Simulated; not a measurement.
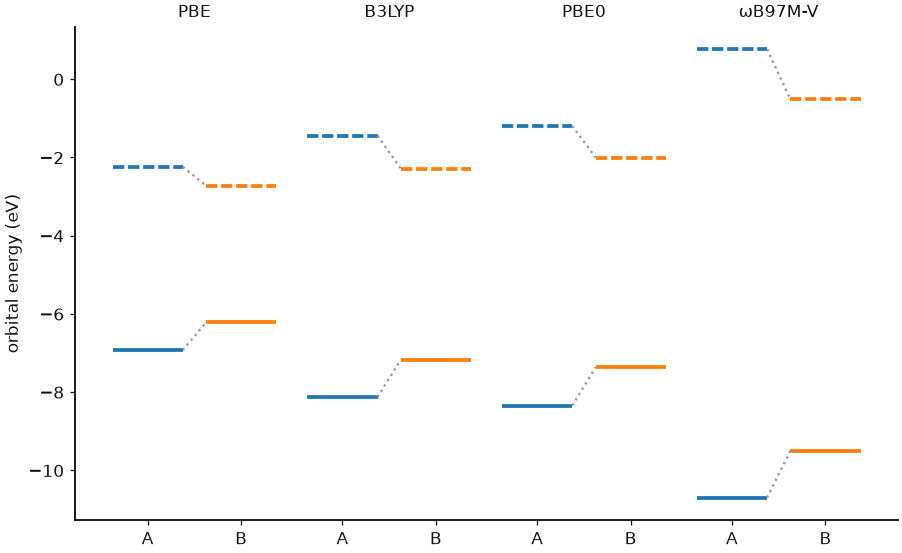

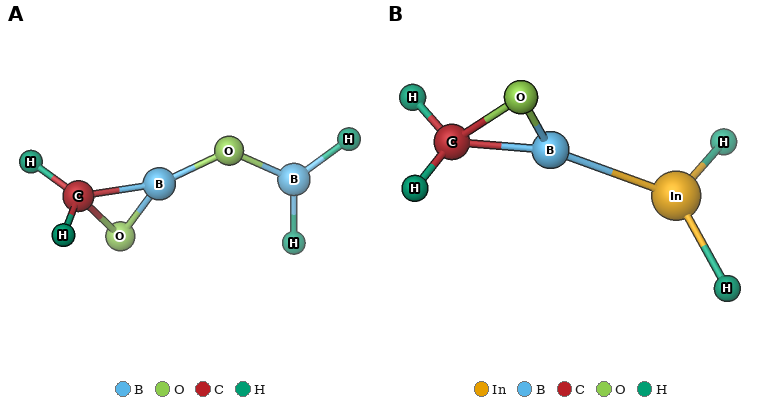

One change: A, CH₄B₂O₂ (SMILES BOB1CO1), becomes B, CH₄BInO (SMILES [InH2][B]1CO1). BH₂O (bound through O) on B is replaced by InH₂. HOMO (solid) and LUMO (dashed) computed in def2-TZVPP at PBE0-D4/def2-TZVP geometries, both minima by their frequencies, gas phase. Empty levels above zero depend strongly on the basis.

> What does the change do to HOMO and LUMO?

PBE: the HOMO rises by 0.71 eV, the LUMO falls by 0.48 eV, and the separation goes from 4.69 to 3.50 eV. B3LYP: the HOMO rises by 0.95 eV, the LUMO falls by 0.84 eV, and the separation goes from 6.68 to 4.89 eV. PBE0: the HOMO rises by 0.98 eV, the LUMO falls by 0.81 eV, and the separation goes from 7.15 to 5.36 eV. ωB97M-V: the HOMO rises by 1.20 eV, the LUMO falls by 1.28 eV, and the separation goes from 11.47 to 8.98 eV.

> Do the functionals agree on the effect?

They agree on the direction for both levels; the HOMO shift lies between 0.71 and 1.20 eV and the LUMO shift between −1.28 and −0.48 eV, while the separations themselves differ by up to 6.8 eV between functionals.

Known limits of this run: core potentials past krypton; spin-orbit coupling is left out, and with In it can shift these values; one conformer of each flexible molecule.
